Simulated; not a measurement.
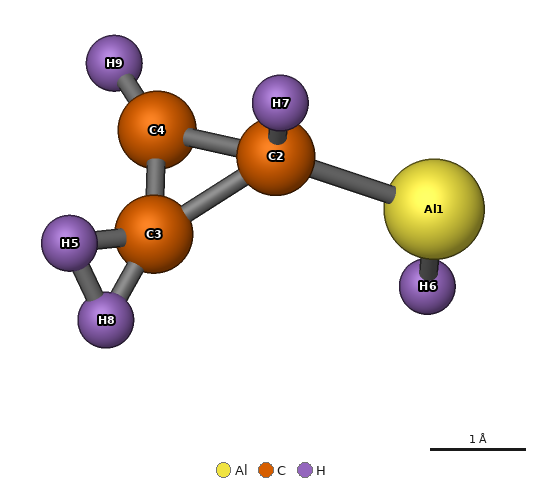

Starting structure of C3H5Al. A ball-and-stick model, seen at a tilt.



All numbers below come from RKS PBE-D4/def2-SVP.

Input
```yaml
crystal:
  periodic: [false, false, false]
  atoms:
    - {symbol: Al, position_ang: [-0.570525, 1.366849, -0.774534]}
    - {symbol: C, position_ang: [0.594290, -0.052559, -0.143955]}
    - {symbol: C, position_ang: [0.034689, -1.442515, 0.189441]}
    - {symbol: C, position_ang: [0.346925, -0.736611, 1.207581]}
    - {symbol: H, position_ang: [0.470148, -2.408397, 0.221809]}
    - {symbol: H, position_ang: [-2.089357, 1.361386, -0.298344]}
    - {symbol: H, position_ang: [1.641087, -0.048959, -0.467664]}
    - {symbol: H, position_ang: [-0.343580, -2.352740, -0.241678]}
    - {symbol: H, position_ang: [0.427699, -0.609499, 2.272831]}
basis:
  gaussian: {orbitals: def2-SVP}
hamiltonian: {xc: pbe, dispersion: d4}
relax: {f_tol: 0.03, max_steps: 250}
```

Run as
```bash
dft run in.yaml --threads 2 --pin off --events-out ev --progress --plain --max-ram 4352MiB
```

Question: Predict the outcome.

Answer: H6 moves most after the best rigid fit: 1.99 Å. By element the largest moves are H 1.99 Å, Al 1.00 Å, C 0.78 Å. Some distances before and after: C4–H6 3.550 → 1.107 Å, Al1–H6 1.592 → 3.055 Å, H5–H8 0.938 → 1.842 Å, C3–C4 1.278 → 1.497 Å. New bonds form, among them: C4–H6 (3.55 → 1.11 Å). Bonds break, among them: Al1–H6 (1.59 → 3.05 Å). Among the angles between lasting bonds that change: H5–C3–H8 52.1° → 113.0°, C4–C3–H8 150.8° → 118.1°, C3–C4–H9 150.8° → 118.7°. After 20 geometry steps the energy has fallen by 622.5 kJ/mol. The largest force component goes from 5.9 to 0.015 eV/Å.

Final geometry:

```xyz
9

Al   -0.2197    1.0628   -1.6614
C     0.6032   -0.0480   -0.2272
C    -0.0164   -1.4230    0.0446
C    -0.2707   -0.3052    1.0079
H     0.6544   -2.2416    0.3533
H    -1.2880    0.1293    1.0441
H     1.6861    0.0065   -0.0033
H    -0.8564   -1.7684   -0.5877
H     0.2188   -0.3355    1.9953
```

The end point in the same view:

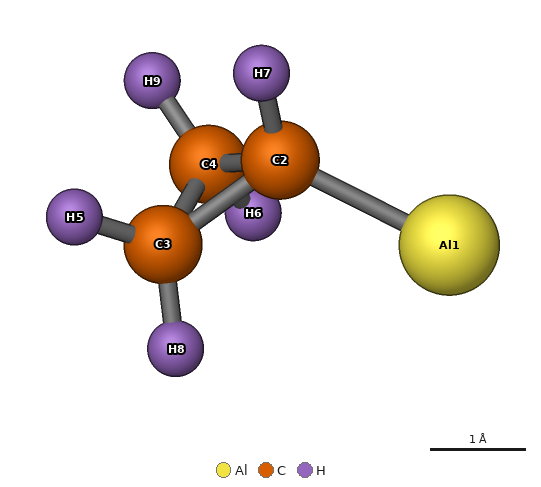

Run time: the run behind this (9 atoms in its input) took 14 s (wall time) on 2 threads of AMD EPYC 9R45. The host was shared, and the program was a development build.
